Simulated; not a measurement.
**Molecular dynamics, with input and output: AlH$_{2}$Cl (part 1 of 5)**

System: AlH$_{2}$Cl.
Method: RKS PBE0-D4/def2-SVP.

It belongs to a series of runs on one base structure; here: dynamics from the highest image of the converged band. Figures and captions count atoms from 1; the log counts them from 0 in places.

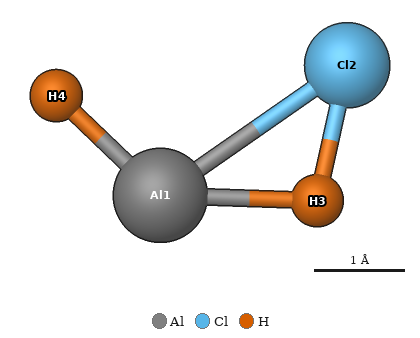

Figure 1. The starting structure (ball-and-stick view, seen on its broad side; atoms are numbered from 1 in the order of the input). Sticks mark near contacts.

## Input
```yaml
crystal:
  periodic: [false, false, false]
  atoms:
    - { symbol: Al, position_ang: [0.25175, 0.0, -0.612873] }
    - { symbol: Cl, position_ang: [1.250733, 0.0, 1.74427] }
    - { symbol: H, position_ang: [1.769528, 0.0, 0.269448] }
    - { symbol: H, position_ang: [-1.325013, 0.0, -0.276646] }
basis:
  gaussian: { orbitals: def2-SVP }
hamiltonian:
  xc: pbe0
  dispersion: d4
md:
  timestep: 0.5
  n_steps: 200
  ensemble: nve
  temperature: 100.0
  initial_velocities: maxwell_boltzmann
  seed: 9586
```

Run on 1 thread of Arm Neoverse V2, 24 GiB of memory available, shared host.

Command:
```bash
dft run input.yaml --threads 1 --pin off --max-ram 2048MiB --backend cpu --events-out ev --progress --plain --runs-dir out
```

## What the program printed
```
Engine: dft, aarch64-unknown-linux-gnu
Functional definition: PBE0
  parameter a = 0.25
  parameter kappa = 0.804
  parameter beta = 0.06672455060314922
  exchange = (1 - a)*pbe_x(kappa = kappa, mu = beta*pi^2/3) + a*exact_x
  correlation = pbe_c(beta = beta)
452 factors; integrals over basis functions are off by at most 3.3e-4 eV
mean field evaluation 1: about -19136.4547 eV, gradient 1.2e1 eV
mean field evaluation 2: about -19135.9728 eV, gradient 1.8e1 eV
mean field evaluation 4: about -19137.0695 eV, gradient 4.2e-1 eV
mean field evaluation 8: about -19137.0703 eV, gradient 3.4e-2 eV
mean field -19137.07032476 eV, -703.2743628629 hartree, gradient 8.4e-5 eV, S^2 0.000000; 0 other end points of the search recorded, 0 dependent functions left out
the calculation of the forces begins
reference -19137.07034800 eV, -703.2743637169 hartree; 16, 16 occupied and 30, 30 virtual orbitals, 452 factors
md step     0: t =     0.00 fs  T =   100.0 K  F+E_penalty+E_count = -19137.11685913 eV  E_kin = 0.025852 eV  conserved = -19137.09100713 eV  (25 SCF iters)
these checks for a lower state are left out or cut short: starts, cluster_reference, orbital_swaps, neighbouring_geometries, increment
452 factors; integrals over basis functions are off by at most 3.3e-4 eV
mean field evaluation 16: about -19137.0699 eV, gradient 2.1e-1 eV
mean field -19137.07020538 eV, -703.2743584757 hartree, gradient 9.8e-6 eV, S^2 0.000000; 0 other end points of the search recorded, 0 dependent functions left out
the calculation of the forces begins
reference -19137.07022865 eV, -703.2743593307 hartree; 16, 16 occupied and 30, 30 virtual orbitals, 452 factors
md step     1: t =     0.50 fs  T =    99.6 K  F+E_penalty+E_count = -19137.11676048 eV  E_kin = 0.025754 eV  conserved = -19137.09100640 eV  (22 SCF iters)
[... from here on the SCF iterations and repeated set-up lines of each step are left out, up to the last step ...]
md step     2: t =     1.00 fs  T =    98.5 K  F+E_penalty+E_count = -19137.11647457 eV  E_kin = 0.025470 eV  conserved = -19137.09100419 eV  (21 SCF iters)
md step     3: t =     1.50 fs  T =    96.8 K  F+E_penalty+E_count = -19137.11603706 eV  E_kin = 0.025036 eV  conserved = -19137.09100059 eV  (22 SCF iters)
md step     4: t =     2.00 fs  T =    94.8 K  F+E_penalty+E_count = -19137.11550490 eV  E_kin = 0.024509 eV  conserved = -19137.09099597 eV  (22 SCF iters)
md step     5: t =     2.50 fs  T =    92.7 K  F+E_penalty+E_count = -19137.11495205 eV  E_kin = 0.023961 eV  conserved = -19137.09099057 eV  (22 SCF iters)
md step     6: t =     3.00 fs  T =    90.8 K  F+E_penalty+E_count = -19137.11446490 eV  E_kin = 0.023480 eV  conserved = -19137.09098472 eV  (22 SCF iters)
md step     7: t =     3.50 fs  T =    89.6 K  F+E_penalty+E_count = -19137.11413696 eV  E_kin = 0.023158 eV  conserved = -19137.09097874 eV  (22 SCF iters)
md step     8: t =     4.00 fs  T =    89.3 K  F+E_penalty+E_count = -19137.11406377 eV  E_kin = 0.023091 eV  conserved = -19137.09097289 eV  (22 SCF iters)
md step     9: t =     4.50 fs  T =    90.4 K  F+E_penalty+E_count = -19137.11433853 eV  E_kin = 0.023371 eV  conserved = -19137.09096738 eV  (22 SCF iters)
md step    10: t =     5.00 fs  T =    93.2 K  F+E_penalty+E_count = -19137.11504885 eV  E_kin = 0.024087 eV  conserved = -19137.09096232 eV  (21 SCF iters)
md step    11: t =     5.50 fs  T =    97.9 K  F+E_penalty+E_count = -19137.11627498 eV  E_kin = 0.025317 eV  conserved = -19137.09095790 eV  (22 SCF iters)
md step    12: t =     6.00 fs  T =   105.0 K  F+E_penalty+E_count = -19137.11808897 eV  E_kin = 0.027135 eV  conserved = -19137.09095370 eV  (21 SCF iters)
md step    13: t =     6.50 fs  T =   114.5 K  F+E_penalty+E_count = -19137.12055716 eV  E_kin = 0.029607 eV  conserved = -19137.09094968 eV  (21 SCF iters)
md step    14: t =     7.00 fs  T =   126.9 K  F+E_penalty+E_count = -19137.12374284 eV  E_kin = 0.032797 eV  conserved = -19137.09094554 eV  (22 SCF iters)
md step    15: t =     7.50 fs  T =   142.2 K  F+E_penalty+E_count = -19137.12771145 eV  E_kin = 0.036771 eV  conserved = -19137.09094088 eV  (22 SCF iters)
md step    16: t =     8.00 fs  T =   160.9 K  F+E_penalty+E_count = -19137.13253711 eV  E_kin = 0.041602 eV  conserved = -19137.09093504 eV  (23 SCF iters)
md step    17: t =     8.50 fs  T =   183.3 K  F+E_penalty+E_count = -19137.13831125 eV  E_kin = 0.047383 eV  conserved = -19137.09092782 eV  (22 SCF iters)
md step    18: t =     9.00 fs  T =   209.8 K  F+E_penalty+E_count = -19137.14515073 eV  E_kin = 0.054232 eV  conserved = -19137.09091845 eV  (22 SCF iters)
md step    19: t =     9.50 fs  T =   241.0 K  F+E_penalty+E_count = -19137.15320846 eV  E_kin = 0.062302 eV  conserved = -19137.09090632 eV  (25 SCF iters)
md step    20: t =    10.00 fs  T =   277.7 K  F+E_penalty+E_count = -19137.16268359 eV  E_kin = 0.071793 eV  conserved = -19137.09089080 eV  (25 SCF iters)
md step    21: t =    10.50 fs  T =   320.9 K  F+E_penalty+E_count = -19137.17383187 eV  E_kin = 0.082961 eV  conserved = -19137.09087130 eV  (25 SCF iters)
md step    22: t =    11.00 fs  T =   371.8 K  F+E_penalty+E_count = -19137.18697578 eV  E_kin = 0.096128 eV  conserved = -19137.09084734 eV  (23 SCF iters)
md step    23: t =    11.50 fs  T =   432.1 K  F+E_penalty+E_count = -19137.20251370 eV  E_kin = 0.111695 eV  conserved = -19137.09081829 eV  (25 SCF iters)
md step    24: t =    12.00 fs  T =   503.4 K  F+E_penalty+E_count = -19137.22092877 eV  E_kin = 0.130145 eV  conserved = -19137.09078383 eV  (25 SCF iters)
md step    25: t =    12.50 fs  T =   588.2 K  F+E_penalty+E_count = -19137.24279584 eV  E_kin = 0.152052 eV  conserved = -19137.09074356 eV  (25 SCF iters)
md step    26: t =    13.00 fs  T =   688.9 K  F+E_penalty+E_count = -19137.26878771 eV  E_kin = 0.178090 eV  conserved = -19137.09069734 eV  (25 SCF iters, 3 dispersion substeps)
md step    27: t =    13.50 fs  T =   808.6 K  F+E_penalty+E_count = -19137.29967783 eV  E_kin = 0.209032 eV  conserved = -19137.09064547 eV  (25 SCF iters, 3 dispersion substeps)
md step    28: t =    14.00 fs  T =   950.6 K  F+E_penalty+E_count = -19137.33633917 eV  E_kin = 0.245751 eV  conserved = -19137.09058837 eV  (25 SCF iters, 3 dispersion substeps)
md step    29: t =    14.50 fs  T =  1118.7 K  F+E_penalty+E_count = -19137.37973566 eV  E_kin = 0.289208 eV  conserved = -19137.09052781 eV  (25 SCF iters, 3 dispersion substeps)
md step    30: t =    15.00 fs  T =  1316.9 K  F+E_penalty+E_count = -19137.43089960 eV  E_kin = 0.340433 eV  conserved = -19137.09046656 eV  (26 SCF iters, 3 dispersion substeps)
md step    31: t =    15.50 fs  T =  1549.1 K  F+E_penalty+E_count = -19137.49089111 eV  E_kin = 0.400482 eV  conserved = -19137.09040940 eV  (25 SCF iters, 3 dispersion substeps)
md step    32: t =    16.00 fs  T =  1819.5 K  F+E_penalty+E_count = -19137.56073005 eV  E_kin = 0.470367 eV  conserved = -19137.09036353 eV  (25 SCF iters, 3 dispersion substeps)
md step    33: t =    16.50 fs  T =  2131.2 K  F+E_penalty+E_count = -19137.64129466 eV  E_kin = 0.550956 eV  conserved = -19137.09033856 eV  (25 SCF iters, 3 dispersion substeps)
md step    34: t =    17.00 fs  T =  2486.6 K  F+E_penalty+E_count = -19137.73318725 eV  E_kin = 0.642841 eV  conserved = -19137.09034649 eV  (25 SCF iters, 3 dispersion substeps)
md step    35: t =    17.50 fs  T =  2886.3 K  F+E_penalty+E_count = -19137.83657247 eV  E_kin = 0.746172 eV  conserved = -19137.09039999 eV  (25 SCF iters, 3 dispersion substeps)
md step    36: t =    18.00 fs  T =  3328.6 K  F+E_penalty+E_count = -19137.95100834 eV  E_kin = 0.860499 eV  conserved = -19137.09050958 eV  (25 SCF iters, 3 dispersion substeps)
md step    37: t =    18.50 fs  T =  3808.7 K  F+E_penalty+E_count = -19138.07530649 eV  E_kin = 0.984625 eV  conserved = -19137.09068136 eV  (25 SCF iters, 3 dispersion substeps)
md step    38: t =    19.00 fs  T =  4319.0 K  F+E_penalty+E_count = -19138.20745677 eV  E_kin = 1.116542 eV  conserved = -19137.09091513 eV  (24 SCF iters, 3 dispersion substeps)
md step    39: t =    19.50 fs  T =  4848.5 K  F+E_penalty+E_count = -19138.34464322 eV  E_kin = 1.253442 eV  conserved = -19137.09120162 eV  (24 SCF iters, 3 dispersion substeps)
md step    40: t =    20.00 fs  T =  5383.9 K  F+E_penalty+E_count = -19138.48337640 eV  E_kin = 1.391852 eV  conserved = -19137.09152398 eV  (23 SCF iters, 3 dispersion substeps)
md step    41: t =    20.50 fs  T =  5910.1 K  F+E_penalty+E_count = -19138.61973269 eV  E_kin = 1.527870 eV  conserved = -19137.09186234 eV  (23 SCF iters, 3 dispersion substeps)
md step    42: t =    21.00 fs  T =  6411.4 K  F+E_penalty+E_count = -19138.74965698 eV  E_kin = 1.657473 eV  conserved = -19137.09218438 eV  (23 SCF iters, 3 dispersion substeps)
md step    43: t =    21.50 fs  T =  6873.2 K  F+E_penalty+E_count = -19138.86933039 eV  E_kin = 1.776862 eV  conserved = -19137.09246824 eV  (23 SCF iters, 3 dispersion substeps)
md step    44: t =    22.00 fs  T =  7283.0 K  F+E_penalty+E_count = -19138.97549033 eV  E_kin = 1.882800 eV  conserved = -19137.09269037 eV  (23 SCF iters, 3 dispersion substeps)
md step    45: t =    22.50 fs  T =  7631.4 K  F+E_penalty+E_count = -19139.06572029 eV  E_kin = 1.972882 eV  conserved = -19137.09283799 eV  (23 SCF iters, 3 dispersion substeps)
md step    46: t =    23.00 fs  T =  7913.1 K  F+E_penalty+E_count = -19139.13860360 eV  E_kin = 2.045695 eV  conserved = -19137.09290851 eV  (24 SCF iters, 3 dispersion substeps)
md step    47: t =    23.50 fs  T =  8126.4 K  F+E_penalty+E_count = -19139.19373665 eV  E_kin = 2.100826 eV  conserved = -19137.09291107 eV  (24 SCF iters, 3 dispersion substeps)
md step    48: t =    24.00 fs  T =  8273.1 K  F+E_penalty+E_count = -19139.23161799 eV  E_kin = 2.138759 eV  conserved = -19137.09285908 eV  (24 SCF iters, 3 dispersion substeps)
md step    49: t =    24.50 fs  T =  8357.9 K  F+E_penalty+E_count = -19139.25344902 eV  E_kin = 2.160679 eV  conserved = -19137.09276968 eV  (24 SCF iters, 3 dispersion substeps)
md step    50: t =    25.00 fs  T =  8387.0 K  F+E_penalty+E_count = -19139.26087690 eV  E_kin = 2.168219 eV  conserved = -19137.09265826 eV  (24 SCF iters, 3 dispersion substeps)
md step    51: t =    25.50 fs  T =  8367.7 K  F+E_penalty+E_count = -19139.25574885 eV  E_kin = 2.163213 eV  conserved = -19137.09253618 eV  (24 SCF iters, 3 dispersion substeps)
md step    52: t =    26.00 fs  T =  8306.9 K  F+E_penalty+E_count = -19139.23992030 eV  E_kin = 2.147509 eV  conserved = -19137.09241168 eV  (26 SCF iters, 3 dispersion substeps)
md step    53: t =    26.50 fs  T =  8211.6 K  F+E_penalty+E_count = -19139.21514531 eV  E_kin = 2.122856 eV  conserved = -19137.09228966 eV  (26 SCF iters, 3 dispersion substeps)
md step    54: t =    27.00 fs  T =  8087.9 K  F+E_penalty+E_count = -19139.18306831 eV  E_kin = 2.090896 eV  conserved = -19137.09217201 eV  (26 SCF iters, 3 dispersion substeps)
md step    55: t =    27.50 fs  T =  7942.2 K  F+E_penalty+E_count = -19139.14528339 eV  E_kin = 2.053222 eV  conserved = -19137.09206118 eV  (26 SCF iters, 3 dispersion substeps)
md step    56: t =    28.00 fs  T =  7780.4 K  F+E_penalty+E_count = -19139.10335462 eV  E_kin = 2.011393 eV  conserved = -19137.09196140 eV  (26 SCF iters, 3 dispersion substeps)
md step    57: t =    28.50 fs  T =  7608.2 K  F+E_penalty+E_count = -19139.05874410 eV  E_kin = 1.966868 eV  conserved = -19137.09187576 eV  (26 SCF iters, 3 dispersion substeps)
md step    58: t =    29.00 fs  T =  7430.4 K  F+E_penalty+E_count = -19139.01272311 eV  E_kin = 1.920918 eV  conserved = -19137.09180476 eV  (26 SCF iters, 3 dispersion substeps)
md step    59: t =    29.50 fs  T =  7251.2 K  F+E_penalty+E_count = -19138.96633663 eV  E_kin = 1.874590 eV  conserved = -19137.09174693 eV  (26 SCF iters, 3 dispersion substeps)
md step    60: t =    30.00 fs  T =  7073.8 K  F+E_penalty+E_count = -19138.92041832 eV  E_kin = 1.828718 eV  conserved = -19137.09170059 eV  (22 SCF iters, 3 dispersion substeps)
md step    61: t =    30.50 fs  T =  6900.7 K  F+E_penalty+E_count = -19138.87562621 eV  E_kin = 1.783963 eV  conserved = -19137.09166319 eV  (26 SCF iters, 3 dispersion substeps)
md step    62: t =    31.00 fs  T =  6733.9 K  F+E_penalty+E_count = -19138.83248709 eV  E_kin = 1.740855 eV  conserved = -19137.09163211 eV  (26 SCF iters, 3 dispersion substeps)
md step    63: t =    31.50 fs  T =  6575.3 K  F+E_penalty+E_count = -19138.79144000 eV  E_kin = 1.699835 eV  conserved = -19137.09160501 eV  (26 SCF iters, 3 dispersion substeps)
md step    64: t =    32.00 fs  T =  6426.2 K  F+E_penalty+E_count = -19138.75287455 eV  E_kin = 1.661295 eV  conserved = -19137.09157945 eV  (26 SCF iters, 3 dispersion substeps)
md step    65: t =    32.50 fs  T =  6288.1 K  F+E_penalty+E_count = -19138.71716356 eV  E_kin = 1.625610 eV  conserved = -19137.09155371 eV  (26 SCF iters, 3 dispersion substeps)
md step    66: t =    33.00 fs  T =  6162.6 K  F+E_penalty+E_count = -19138.68468480 eV  E_kin = 1.593158 eV  conserved = -19137.09152638 eV  (26 SCF iters, 3 dispersion substeps)
md step    67: t =    33.50 fs  T =  6051.1 K  F+E_penalty+E_count = -19138.65583114 eV  E_kin = 1.564334 eV  conserved = -19137.09149675 eV  (25 SCF iters, 3 dispersion substeps)
md step    68: t =    34.00 fs  T =  5955.3 K  F+E_penalty+E_count = -19138.63101778 eV  E_kin = 1.539553 eV  conserved = -19137.09146476 eV  (25 SCF iters, 3 dispersion substeps)
md step    69: t =    34.50 fs  T =  5876.8 K  F+E_penalty+E_count = -19138.61071222 eV  E_kin = 1.519282 eV  conserved = -19137.09142988 eV  (25 SCF iters, 3 dispersion substeps)
md step    70: t =    35.00 fs  T =  5818.2 K  F+E_penalty+E_count = -19138.59552315 eV  E_kin = 1.504130 eV  conserved = -19137.09139317 eV  (24 SCF iters, 3 dispersion substeps)
md step    71: t =    35.50 fs  T =  5782.6 K  F+E_penalty+E_count = -19138.58628134 eV  E_kin = 1.494921 eV  conserved = -19137.09136025 eV  (24 SCF iters, 3 dispersion substeps)
md step    72: t =    36.00 fs  T =  5773.5 K  F+E_penalty+E_count = -19138.58390348 eV  E_kin = 1.492558 eV  conserved = -19137.09134557 eV  (24 SCF iters, 3 dispersion substeps)
md step    73: t =    36.50 fs  T =  5793.0 K  F+E_penalty+E_count = -19138.58897178 eV  E_kin = 1.497603 eV  conserved = -19137.09136868 eV  (24 SCF iters, 3 dispersion substeps)
md step    74: t =    37.00 fs  T =  5840.4 K  F+E_penalty+E_count = -19138.60130821 eV  E_kin = 1.509860 eV  conserved = -19137.09144832 eV  (25 SCF iters, 3 dispersion substeps)
md step    75: t =    37.50 fs  T =  5911.2 K  F+E_penalty+E_count = -19138.61975753 eV  E_kin = 1.528157 eV  conserved = -19137.09160006 eV  (25 SCF iters, 3 dispersion substeps)
md step    76: t =    38.00 fs  T =  5996.7 K  F+E_penalty+E_count = -19138.64210298 eV  E_kin = 1.550269 eV  conserved = -19137.09183431 eV  (24 SCF iters, 3 dispersion substeps)
md step    77: t =    38.50 fs  T =  6084.1 K  F+E_penalty+E_count = -19138.66502117 eV  E_kin = 1.572870 eV  conserved = -19137.09215100 eV  (24 SCF iters, 3 dispersion substeps)
md step    78: t =    39.00 fs  T =  6156.7 K  F+E_penalty+E_count = -19138.68415028 eV  E_kin = 1.591620 eV  conserved = -19137.09252992 eV  (23 SCF iters, 3 dispersion substeps)
md step    79: t =    39.50 fs  T =  6195.0 K  F+E_penalty+E_count = -19138.69445371 eV  E_kin = 1.601536 eV  conserved = -19137.09291804 eV  (25 SCF iters, 3 dispersion substeps)
md step    80: t =    40.00 fs  T =  6180.7 K  F+E_penalty+E_count = -19138.69105412 eV  E_kin = 1.597828 eV  conserved = -19137.09322656 eV  (24 SCF iters, 3 dispersion substeps)
md step    81: t =    40.50 fs  T =  6101.0 K  F+E_penalty+E_count = -19138.67057902 eV  E_kin = 1.577239 eV  conserved = -19137.09334014 eV  (24 SCF iters, 3 dispersion substeps)
md step    82: t =    41.00 fs  T =  5955.7 K  F+E_penalty+E_count = -19138.63283435 eV  E_kin = 1.539680 eV  conserved = -19137.09315426 eV  (24 SCF iters, 3 dispersion substeps)
md step    83: t =    41.50 fs  T =  5762.1 K  F+E_penalty+E_count = -19138.58225067 eV  E_kin = 1.489621 eV  conserved = -19137.09262970 eV  (24 SCF iters, 3 dispersion substeps)
md step    84: t =    42.00 fs  T =  5556.1 K  F+E_penalty+E_count = -19138.52823707 eV  E_kin = 1.436375 eV  conserved = -19137.09186190 eV  (24 SCF iters, 3 dispersion substeps)
md step    85: t =    42.50 fs  T =  5386.1 K  F+E_penalty+E_count = -19138.48352128 eV  E_kin = 1.392424 eV  conserved = -19137.09109735 eV  (24 SCF iters, 3 dispersion substeps)
md step    86: t =    43.00 fs  T =  5298.1 K  F+E_penalty+E_count = -19138.46031692 eV  E_kin = 1.369662 eV  conserved = -19137.09065468 eV  (25 SCF iters, 3 dispersion substeps)
md step    87: t =    43.50 fs  T =  5317.9 K  F+E_penalty+E_count = -19138.46555256 eV  E_kin = 1.374789 eV  conserved = -19137.09076404 eV  (25 SCF iters, 3 dispersion substeps)
md step    88: t =    44.00 fs  T =  5439.0 K  F+E_penalty+E_count = -19138.49751342 eV  E_kin = 1.406089 eV  conserved = -19137.09142450 eV  (25 SCF iters, 3 dispersion substeps)
md step    89: t =    44.50 fs  T =  5622.4 K  F+E_penalty+E_count = -19138.54590714 eV  E_kin = 1.453508 eV  conserved = -19137.09239904 eV  (25 SCF iters, 3 dispersion substeps)
md step    90: t =    45.00 fs  T =  5810.2 K  F+E_penalty+E_count = -19138.59540860 eV  E_kin = 1.502058 eV  conserved = -19137.09335048 eV  (25 SCF iters, 3 dispersion substeps)
md step    91: t =    45.50 fs  T =  5944.3 K  F+E_penalty+E_count = -19138.63072052 eV  E_kin = 1.536711 eV  conserved = -19137.09400992 eV  (25 SCF iters, 3 dispersion substeps)
md step    92: t =    46.00 fs  T =  5981.9 K  F+E_penalty+E_count = -19138.64071289 eV  E_kin = 1.546448 eV  conserved = -19137.09426518 eV  (25 SCF iters, 3 dispersion substeps)
md step    93: t =    46.50 fs  T =  5903.4 K  F+E_penalty+E_count = -19138.62029200 eV  E_kin = 1.526144 eV  conserved = -19137.09414810 eV  (25 SCF iters, 3 dispersion substeps)
md step    94: t =    47.00 fs  T =  5710.7 K  F+E_penalty+E_count = -19138.57009490 eV  E_kin = 1.476325 eV  conserved = -19137.09377005 eV  (25 SCF iters, 3 dispersion substeps)
md step    95: t =    47.50 fs  T =  5421.9 K  F+E_penalty+E_count = -19138.49493265 eV  E_kin = 1.401676 eV  conserved = -19137.09325703 eV  (25 SCF iters, 3 dispersion substeps)
md step    96: t =    48.00 fs  T =  5064.2 K  F+E_penalty+E_count = -19138.40191819 eV  E_kin = 1.309205 eV  conserved = -19137.09271283 eV  (25 SCF iters, 3 dispersion substeps)
md step    97: t =    48.50 fs  T =  4667.6 K  F+E_penalty+E_count = -19138.29887311 eV  E_kin = 1.206672 eV  conserved = -19137.09220107 eV  (22 SCF iters, 3 dispersion substeps)
md step    98: t =    49.00 fs  T =  4260.9 K  F+E_penalty+E_count = -19138.19329333 eV  E_kin = 1.101540 eV  conserved = -19137.09175370 eV  (25 SCF iters, 3 dispersion substeps)
md step    99: t =    49.50 fs  T =  3869.9 K  F+E_penalty+E_count = -19138.09183031 eV  E_kin = 1.000449 eV  conserved = -19137.09138177 eV  (25 SCF iters, 3 dispersion substeps)
md step   100: t =    50.00 fs  T =  3516.3 K  F+E_penalty+E_count = -19138.00011527 eV  E_kin = 0.909031 eV  conserved = -19137.09108446 eV  (25 SCF iters, 3 dispersion substeps)
md step   101: t =    50.50 fs  T =  3217.8 K  F+E_penalty+E_count = -19137.92273375 eV  E_kin = 0.831877 eV  conserved = -19137.09085654 eV  (25 SCF iters, 3 dispersion substeps)
md step   102: t =    51.00 fs  T =  2988.4 K  F+E_penalty+E_count = -19137.86324238 eV  E_kin = 0.772551 eV  conserved = -19137.09069131 eV  (24 SCF iters, 3 dispersion substeps)
md step   103: t =    51.50 fs  T =  2837.9 K  F+E_penalty+E_count = -19137.82422471 eV  E_kin = 0.733642 eV  conserved = -19137.09058243 eV  (24 SCF iters, 3 dispersion substeps)
md step   104: t =    52.00 fs  T =  2772.9 K  F+E_penalty+E_count = -19137.80738034 eV  E_kin = 0.716854 eV  conserved = -19137.09052601 eV  (24 SCF iters, 3 dispersion substeps)
md step   105: t =    52.50 fs  T =  2797.0 K  F+E_penalty+E_count = -19137.81360147 eV  E_kin = 0.723080 eV  conserved = -19137.09052141 eV  (25 SCF iters, 3 dispersion substeps)
md step   106: t =    53.00 fs  T =  2910.5 K  F+E_penalty+E_count = -19137.84300413 eV  E_kin = 0.752435 eV  conserved = -19137.09056932 eV  (25 SCF iters, 3 dispersion substeps)
md step   107: t =    53.50 fs  T =  3111.0 K  F+E_penalty+E_count = -19137.89493536 eV  E_kin = 0.804265 eV  conserved = -19137.09067072 eV  (25 SCF iters, 3 dispersion substeps)
md step   108: t =    54.00 fs  T =  3393.0 K  F+E_penalty+E_count = -19137.96799429 eV  E_kin = 0.877171 eV  conserved = -19137.09082362 eV  (25 SCF iters, 3 dispersion substeps)
md step   109: t =    54.50 fs  T =  3748.6 K  F+E_penalty+E_count = -19138.06009740 eV  E_kin = 0.969076 eV  conserved = -19137.09102095 eV  (25 SCF iters, 3 dispersion substeps)
```

Timing: the PBE0-D4/def2-SVP dynamics run behind this (4 atoms in its input) took 2.5 min of wall time on one thread of Arm Neoverse V2. The machine was shared, and the program was a development build.
